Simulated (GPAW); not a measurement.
# Core-hole calculation of the O K edge in wurtzite (ZnO)₁₋ₓ(CdO)ₓ at x = 0.875, part 2 of 3

Aim: the O K edge in wurtzite (ZnO)₁₋ₓ(CdO)ₓ at x = 0.875, one member of a composition series.

GPAW 26.7.0; X-ray absorption from dipole matrix elements to empty bands, plane-wave PAW PBE.

So far. Step 3 (The field without a hole): The mesh shows no gap, so the system is treated as a metal and the core electron is put at the Fermi level (neutral cell).

**5. Spectrum with XCH, O atom 2**

The holes are 5.8 Å apart. In GPAW the data set carries the hole's charge, so charge=0 means a charged cell and charge=-1 a neutral one. The excited electron is kept in the cell, where it fills the lowest empty states and screens the hole. After the field has converged, empty bands are computed with the density fixed and the dipole matrix elements are summed.

The absorber has 1 Zn at 2.00 Å and 3 Cd at 2.21 Å (distorted tetrahedral).

File xas.py:

```python
import numpy as np
from ase import Atoms
from ase.parallel import parprint, paropen
from gpaw import GPAW, PW, FermiDirac, Mixer, MixerDif, setup_paths
from gpaw.test import gen
setup_paths.insert(0, '.')
gen('O', name='fch1s', xcname='PBE', corehole=(1, 0, 1), write_xml=True)
from gpaw.mpi import world
world.barrier()

atoms = Atoms('CdOZnOCdOCdOCdOCdOCdOCdO',
    cell=[[7.2175, 0, 0],
     [0, 6.250538, 0],
     [0, 0, 5.778375]],
    scaled_positions=[[0.9989623, 0.0084768, 0.9990148],
     [0.9991388, 0.3325733, 0.1519428],
     [0.9991899, 0.3330399, 0.4987629],
     [0.9995976, 0.0284219, 0.6120697],
     [0.2424496, 0.4955982, 0.9992808],
     [0.2462142, 0.8315836, 0.1160152],
     [0.2424496, 0.831248, 0.5024976],
     [0.2291694, 0.4873971, 0.6104375],
     [0.4993109, 0.9989842, 0.0028964],
     [0.4991198, 0.3366945, 0.1165117],
     [0.4988952, 0.3361192, 0.5039193],
     [0.4995467, 0.9954022, 0.6151823],
     [0.7557486, 0.4948343, 0.9989486],
     [0.7520531, 0.8307176, 0.1165436],
     [0.7565421, 0.8318109, 0.5030037],
     [0.7689339, 0.4874813, 0.6103335]],
    pbc=True)
atoms.calc = calc = GPAW(legacy_gpaw=True, mode=PW(500, force_complex_dtype=True), xc='PBE', setups={1: 'fch1s'},
    kpts={'size': (3, 3, 3), 'gamma': True}, occupations=FermiDirac(0.1),
    charge=-1, mixer=Mixer(0.1, 5, 50), maxiter=150,
    convergence={'density': 0.0001, 'eigenstates': 1e-6}, txt='scf.txt')
energy = atoms.get_potential_energy() + calc.get_reference_energy()
ef = calc.get_fermi_level()
out = dict(energy=energy, fermi=ef, forces=atoms.get_forces().tolist())
parprint(f'all-electron energy {energy:.4f} eV, Fermi level {ef:.4f} eV')
ev = np.array([[calc.get_eigenvalues(k, s) for k in range(len(calc.get_ibz_k_points()))] for s in range(calc.get_number_of_spins())])
out['homo'], out['lumo'], out['counts'] = ev[ev < ef].max(), ev[ev > ef].min(), sorted(set((ev < ef).sum((0, 2)).tolist()))
out['filled'] = (ev[:, 0] < ef).sum(1).tolist()

from ase.units import Ha
from gpaw.xas import dipole_matrix_elements
nb = int(calc.get_number_of_electrons() / 2) + 134
top, nb = nb, nb + 8 + nb // 12
nscf = calc.fixed_density(kpts={'size': (4, 4, 4), 'gamma': True}, nbands=nb,
    convergence={'bands': top, 'eigenstates': 5e-3}, maxiter=60, txt='nscf.txt')
cell = atoms.cell.array
ops = [cell.T @ U.T @ np.linalg.inv(cell.T) for U in nscf.wfs.kd.symmetry.op_scc]
E = np.arange(-6, 30, 0.1)
fwhm = np.interp(E, [4, 25], [0.9, 3.5])
Y, X, zero, highest = 0, 0, 1e9, 1e9
for spin in range(nscf.get_number_of_spins()):
    wfs = nscf.wfs
    mine = wfs.bd.get_slice()  # this rank's bands
    A = dipole_matrix_elements(wfs.setups[1])
    eps = np.zeros((wfs.kd.nibzkpts, nb))
    d = np.zeros((3, A.shape[1], wfs.kd.nibzkpts, nb), complex)
    for kpt in wfs.kpt_u:
        if kpt.s == spin and 1 in kpt.P_ani:
            eps[kpt.k, mine] = kpt.eps_n * Ha
            d[:, :, kpt.k, mine] = (kpt.weight * wfs.nspins / 2) ** 0.5 * np.inner(A, kpt.P_ani[1])
    world.sum(eps)
    world.sum(d)
    T = np.einsum('amkn,bmkn->abkn', d, d.conj()).real
    T = sum(np.einsum('ai,ijkn,bj->abkn', R, T, R) for R in ops) / len(ops)
    empty = eps > ef
    zero, highest = min(zero, eps[empty].min()), min(highest, eps[:, top - 1].min())
    lines = [(eps, T, empty)] if spin == 0 else lines + [(eps, T, empty)]
for eps, T, empty in lines:
    f = np.einsum('aakn->akn', T).reshape(3, -1)
    x = eps.ravel() - zero
    w = np.interp(x, E, fwhm) / 2.35482
    g = np.exp(-0.5 * ((E[:, None] - x) / w) ** 2) / (w * (2 * np.pi) ** 0.5)
    Y = Y + (f * empty.ravel()) @ g.T
    X = X + (f * ~empty.ravel()) @ g.T
out.update(E=E.round(2).tolist(), xas=Y.tolist(), xes=X.tolist(), zero=zero, valid=highest - zero, nk=len(eps), nb=nb)
for i in range(0, len(E), 10):
    parprint(f'{E[i]:7.2f}', *(f'{v:10.3e}' for v in Y[:, i]))
import json
with paropen('out.json', 'w') as f:
    json.dump(out, f)
```

Started as:

```console
$ OMP_NUM_THREADS=1 mpirun -n 4 gpaw python xas.py
```

Numbers of over 12 decimals in the logs are rounded to 6 here.

Log:

```text
Input parameters:
  charge: -1
  convergence: {density: 0.0001,
                eigenstates: 1e-06}
  kpts: {gamma: True,
         size: (3, 3, 3)}
  maxiter: 150
  mixer: {backend: pulay,
          beta: 0.1,
          method: separate,
          nmaxold: 5,
          weight: 50}
  mode: {ecut: 500.0,
         force_complex_dtype: True,
         name: pw}
  occupations: {fixmagmom: False,
                name: fermi-dirac,
                width: 0.1}
  setups: {1: fch1s}
  xc: PBE

Initialize ...

[... PAW data sets ...]

Reference energy: -1129845.174485  # eV

Spin-paired calculation

[... convergence settings ...]
Symmetries present (total): 1
  [... symmetry matrices ...]

27 k-points: 3 x 3 x 3 Monkhorst-Pack grid
14 k-points in the irreducible part of the Brillouin zone
       k-points in crystal coordinates                weights
   0:     0.00000000    0.00000000    0.00000000          1/27
   1:     0.00000000    0.00000000    0.33333333          2/27
   2:     0.00000000    0.33333333   -0.33333333          2/27
   3:     0.00000000    0.33333333    0.00000000          2/27
   4:     0.00000000    0.33333333    0.33333333          2/27
   5:     0.33333333   -0.33333333   -0.33333333          2/27
   6:     0.33333333   -0.33333333    0.00000000          2/27
   7:     0.33333333   -0.33333333    0.33333333          2/27
   8:     0.33333333    0.00000000   -0.33333333          2/27
   9:     0.33333333    0.00000000    0.00000000          2/27
          ...
  13:     0.33333333    0.33333333    0.33333333          2/27

Wave functions: Plane wave expansion
  Cutoff energy: 500.000 eV
  Number of coefficients (min, max): 6595, 6653
  Pulay-stress correction: 0.000000 eV/Ang^3 (de/decut=0.000000)
  Using FFTW library
  Wavefunction extrapolation:
    Improved wavefunction reuse through dual PAW basis

Occupation numbers: Fermi-Dirac:
  width: 0.1000  # eV

Eigensolver
   Davidson(niter=2)

Densities:
  Coarse grid: 40*35*30 grid
  Fine grid: 80*70*60 grid
  Total Charge: 0.000000

Density mixing:
  Method: separate
  Backend: pulay
  Linear mixing parameter: 0.1
  old densities: 5
  Width of damping distribution: 1.1
  Damping of long wavelength oscillations: 50

[... Hamiltonian set-up ...]
Number of atoms: 16
Number of atomic orbitals: 104
Number of bands in calculation: 91
Number of valence electrons: 145
Bands to converge: occupied

... initialized

Initializing position-dependent things.

Density initialized from atomic densities
Creating initial wave functions:
  91 bands from LCAO basis set

Positions:
   0 Cd     7.210010    0.052985    5.772682    ( 0.0000,  0.0000,  0.0000)
   1 O      7.211284    2.078762    0.877982    ( 0.0000,  0.0000,  0.0000)
   2 Zn     7.211653    2.081679    2.882039    ( 0.0000,  0.0000,  0.0000)
   3 O      7.214596    0.177652    3.536768    ( 0.0000,  0.0000,  0.0000)
   4 Cd     1.749880    3.097755    5.774219    ( 0.0000,  0.0000,  0.0000)
   5 O      1.777051    5.197845    0.670379    ( 0.0000,  0.0000,  0.0000)
   6 Cd     1.749880    5.195747    2.903620    ( 0.0000,  0.0000,  0.0000)
[...]
13 O      5.427943    5.192432    0.673433    ( 0.0000,  0.0000,  0.0000)
  14 Cd     5.460343    5.199266    2.906544    ( 0.0000,  0.0000,  0.0000)
  15 O      5.549780    3.047020    3.526736    ( 0.0000,  0.0000,  0.0000)

Unit cell:
           periodic     x           y           z      points  spacing
  1. axis:    yes    7.217500    0.000000    0.000000    40     0.1804
  2. axis:    yes    0.000000    6.250538    0.000000    35     0.1786
  3. axis:    yes    0.000000    0.000000    5.778375    30     0.1926

  Lengths:   7.217500   6.250538   5.778375
  Angles:   90.000000  90.000000  90.000000

Effective grid spacing dv^(1/3) = 0.1838

iter:   1   -99.173744
iter:   2   -90.113815   -0.89  -1.01
iter:   3   -80.821586   -0.42  -1.12
iter:   4   -80.455631   -1.51  -1.42
iter:   5   -80.528407   -1.83  -1.54
iter:   6   -80.241391   -2.06  -2.12
iter:   7   -80.225870   -2.95  -2.27
iter:   8   -80.224894c  -3.73  -2.56
iter:   9   -80.224369c  -3.57  -2.63
iter:  10   -80.224336c  -4.01  -3.12
iter:  11   -80.224248c  -4.97  -3.33
iter:  12   -80.224180c  -5.19  -3.38
iter:  13   -80.224215c  -5.52  -3.60
iter:  14   -80.224224c  -6.14c -3.84
iter:  15   -80.224205c  -6.24c -3.79
iter:  16   -80.224193c  -6.09c -4.02c

Converged after 16 iterations.

Dipole moment: (1.116286, -3.183408, -4.007214) |e|*Ang

Energy contributions relative to reference atoms: (reference = -1129845.174485)

Kinetic:       +192.058456
Potential:     -177.104074
External:        +0.000000
XC:             -95.497311
Entropy (-ST):   -0.052661
Local:           +0.345067
SIC:             +0.000000
--------------------------
Free energy:    -80.250523
Extrapolated:   -80.224193

Showing only first 2 kpts
 Kpt  Band  Eigenvalues  Occupancy
  0    70      3.34575    2.00000
  0    71      3.48023    2.00000
  0    72      3.52404    2.00000
  0    73      7.16599    0.00000

  1    70      3.37835    2.00000
  1    71      3.42354    2.00000
  1    72      4.79102    1.98792
[...]
Fermi level: 5.30137

No gap
No difference between direct/indirect transitions

Forces in eV/Ang:
  0 Cd   -0.00513   -1.35040   -0.63753
  1 O     0.00650    0.02733    0.37235
  2 Zn   -0.00872    0.02648    1.80226
  3 O     0.00048    0.42462   -0.09423
  4 Cd    1.20985    0.70792   -0.63902
  5 O    -0.29204   -0.06716   -0.04589
  6 Cd    0.17343    0.05295    0.07130
[...]
13 O     0.29493   -0.05036   -0.05940
 14 Cd   -0.16963    0.02772    0.06096
 15 O     0.33205   -0.19263   -0.09749
Scalar-relativistic atomic PBE calculation for O (Oxygen, Z=8)
Core hole in 1s state (1s occupation: 1.0)
300 radial gridpoints.
|------------------------------------------------|
|------------------------------------------------|
[... the atom generator's iteration count ...]

Energy contributions:
-------------------------
Kinetic:      +54.482386
XC:            -6.221029
Potential:   -102.872811
-------------------------
Total:        -54.611454

state      eigenvalue         ekin         rmax
-----------------------------------------------
1s^1.0 :   -21.894578    30.998381        0.126
2s^2.0 :    -1.608483     4.112072        0.796
2p^4.0 :    -1.062351     3.814965        0.685
-----------------------------------------------
(units: Bohr and Hartree)

Generating PAW setup
Kinetic energy of the core from tauc = 31.023928
Cutoffs:
rc(s)=1.300
rc(p)=1.130
rc(d)=1.170
rc(vbar)=1.300
rc(comp)=1.260
rc(nct)=1.300

Kinetic energy of the core states: 30.998381
Charge: 1.0
Core electrons: 1.0
Valence electrons: 6.0
Pseudo-core charge: 0.000187
Shape function alpha=6.299
Pseudo-electron charge 5.288669
state    eigenvalue         norm
--------------------------------
2s(2) :    -1.608483     1.066038
*s    :    -0.608483
2p(4) :    -1.062351     0.789101
*p    :    -0.062351
*d    :     0.000000
--------------------------------

Diagonalizing with gridspacing h=0.050

state   all-electron     PAW
-------------------------------
2s:      -1.608483    -1.609927
2p:      -1.062351    -1.068630
*d:                   -0.061610
*f:                   -0.013338
-------------------------------
all-electron energy -1129925.3987 eV, Fermi level 5.3014 eV
[...]
27.00  3.656e-05  3.688e-05  3.935e-05
  28.00  4.128e-05  4.188e-05  4.538e-05
  29.00  4.682e-05  4.802e-05  5.146e-05
```

The job ended after 4.2 min (4 MPI ranks of Intel Xeon Platinum 8488C (Sapphire Rapids), shared host; peak memory 0.75 GiB; 17 min of CPU time).

The O K spectrum, O atom 2, excited-electron core hole (neutral cell) (energy from the lowest empty level; intensity scaled to a mean of 1 over the first 20 eV):

| E (eV) | isotropic | ε ∥ x | ε ∥ y | ε ∥ z |
| --- | --- | --- | --- | --- |
| -2.0 | 0.00 | 0.00 | 0.00 | 0.00 |
| -0.5 | 0.04 | 0.05 | 0.04 | 0.04 |
| 1.0 | 0.74 | 0.79 | 0.66 | 0.76 |
| 2.5 | 1.28 | 1.47 | 1.30 | 1.06 |
| 4.0 | 2.13 | 2.11 | 2.11 | 2.18 |
| 5.5 | 1.63 | 1.49 | 1.54 | 1.86 |
| 7.0 | 1.01 | 0.73 | 0.87 | 1.44 |
| 8.5 | 0.99 | 1.08 | 0.93 | 0.97 |
| 10.0 | 1.04 | 1.09 | 1.14 | 0.89 |
| 11.5 | 0.53 | 0.47 | 0.43 | 0.71 |
| 13.0 | 0.36 | 0.26 | 0.27 | 0.56 |
| 14.5 | 0.43 | 0.35 | 0.41 | 0.54 |
| 16.0 | 0.73 | 0.70 | 0.73 | 0.78 |
| 17.5 | 0.95 | 1.00 | 0.98 | 0.86 |
| 19.0 | 1.13 | 1.29 | 1.22 | 0.89 |
| 20.5 | 1.26 | 1.33 | 1.30 | 1.15 |
| 22.0 | 1.20 | 1.15 | 1.19 | 1.25 |
| 23.5 | 0.93 | 0.93 | 0.95 | 0.91 |
| 25.0 | 0.67 | 0.69 | 0.69 | 0.64 |
| 26.5 | 0.62 | 0.61 | 0.61 | 0.64 |
| 28.0 | 0.74 | 0.71 | 0.72 | 0.78 |
| 29.5 | 0.88 | 0.85 | 0.87 | 0.92 |

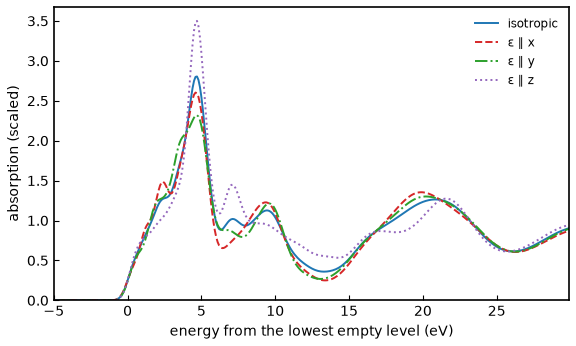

The O K edge, O atom 2, excited-electron core hole (neutral cell): main maxima at 4.7, 9.4 and 20.8 eV.

Main maxima below 24 eV (height): 4.7 eV (2.80), 7.1 eV (1.02), 9.4 eV (1.13) and 20.8 eV (1.26). A K edge sees empty p states on the absorber.

The total-energy difference is 537.51 eV. One term is added: -8.91 eV, since the hole is spin-paired here and a spin-polarised one costs that much less in the free atom (computed apart). The photon energy is then 528.60 eV. The functional leaves an error of a few eV in such absolute values.

**6. Cell without a hole, the energy reference**

The absorbing element, whose data set is made anew, changes for the next run, so it gets a reference energy of its own.

File scf.py:

```python
import numpy as np
from ase import Atoms
from ase.parallel import parprint, paropen
from gpaw import GPAW, PW, FermiDirac, Mixer, MixerDif, setup_paths
from gpaw.test import gen
setup_paths.insert(0, '.')
gen('Zn', name='nch1s', xcname='PBE', corehole=(1, 0, 0), write_xml=True)
from gpaw.mpi import world
world.barrier()

atoms = Atoms('CdOZnOCdOCdOCdOCdOCdOCdO',
    cell=[[7.2175, 0, 0],
     [0, 6.250538, 0],
     [0, 0, 5.778375]],
    scaled_positions=[[0.9989623, 0.0084768, 0.9990148],
     [0.9991388, 0.3325733, 0.1519428],
     [0.9991899, 0.3330399, 0.4987629],
     [0.9995976, 0.0284219, 0.6120697],
     [0.2424496, 0.4955982, 0.9992808],
     [0.2462142, 0.8315836, 0.1160152],
     [0.2424496, 0.831248, 0.5024976],
     [0.2291694, 0.4873971, 0.6104375],
     [0.4993109, 0.9989842, 0.0028964],
     [0.4991198, 0.3366945, 0.1165117],
     [0.4988952, 0.3361192, 0.5039193],
     [0.4995467, 0.9954022, 0.6151823],
     [0.7557486, 0.4948343, 0.9989486],
     [0.7520531, 0.8307176, 0.1165436],
     [0.7565421, 0.8318109, 0.5030037],
     [0.7689339, 0.4874813, 0.6103335]],
    pbc=True)
atoms.calc = calc = GPAW(legacy_gpaw=True, mode=PW(500, force_complex_dtype=True), xc='PBE', setups={2: 'nch1s'},
    kpts={'size': (3, 3, 3), 'gamma': True}, occupations=FermiDirac(0.1),
    charge=0, mixer=Mixer(0.1, 5, 50), maxiter=150,
    convergence={'density': 0.0001, 'eigenstates': 1e-6}, txt='scf.txt')
energy = atoms.get_potential_energy() + calc.get_reference_energy()
ef = calc.get_fermi_level()
out = dict(energy=energy, fermi=ef, forces=atoms.get_forces().tolist())
parprint(f'all-electron energy {energy:.4f} eV, Fermi level {ef:.4f} eV')
ev = np.array([[calc.get_eigenvalues(k, s) for k in range(len(calc.get_ibz_k_points()))] for s in range(calc.get_number_of_spins())])
out['homo'], out['lumo'], out['counts'] = ev[ev < ef].max(), ev[ev > ef].min(), sorted(set((ev < ef).sum((0, 2)).tolist()))
out['filled'] = (ev[:, 0] < ef).sum(1).tolist()
import json
with paropen('out.json', 'w') as f:
    json.dump(out, f)
```

Started as:

```console
$ OMP_NUM_THREADS=1 mpirun -n 4 gpaw python scf.py
```

Log:

```text
Input parameters:
  convergence: {density: 0.0001,
                eigenstates: 1e-06}
  kpts: {gamma: True,
         size: (3, 3, 3)}
  maxiter: 150
  mixer: {backend: pulay,
          beta: 0.1,
          method: separate,
          nmaxold: 5,
          weight: 50}
  mode: {ecut: 500.0,
         force_complex_dtype: True,
         name: pw}
  occupations: {fixmagmom: False,
                name: fermi-dirac,
[...]
*s    :     0.780349
4p(0) :    -0.041035     1.007410
*p    :     0.958965
3d(10):    -0.372700     0.153765
*d    :     0.627300
--------------------------------

Diagonalizing with gridspacing h=0.050

state   all-electron     PAW
-------------------------------
4s:      -0.219651    -0.219820
4p:      -0.041035    -0.041071
3d:      -0.372700    -0.373322
*f:                    0.071886
-------------------------------
all-electron energy -1130462.9060 eV, Fermi level 3.6784 eV
[key lines of the parts left out:]
Converged after 12 iterations.
Dipole moment: (1.089857, -2.999958, -3.669362) |e|*Ang
Free energy:    -62.947664
Fermi level: 3.67839
```

The job ended after 45 s (4 MPI ranks; peak memory 0.36 GiB; 3 min of CPU time).

Reference energy: -1130462.906 eV with the cores included.

[end of part 2 of 3]

[Banner, clock and machine lines of the logs are left out without a mark of their own.]

[Logs are printed without paths, hosts, clocks, repeated set-up lines and the standing remarks that a program may print on its own settings, such as how far it seeks lower states.]

[Hosts, paths, dates, database ids (printed as entryN), source tags and the programs' standing remarks are cut or masked in the printed files.]

[Lists of maxima count a maximum above −3 eV only where it reaches 4 % of the highest in the window and stands out from its surroundings by 2 % of it (1.5 % where it reaches 55 %); shoulders and weaker maxima are passed over, and of the rest the first, up to two pre-edge ones and the few strongest are named.]
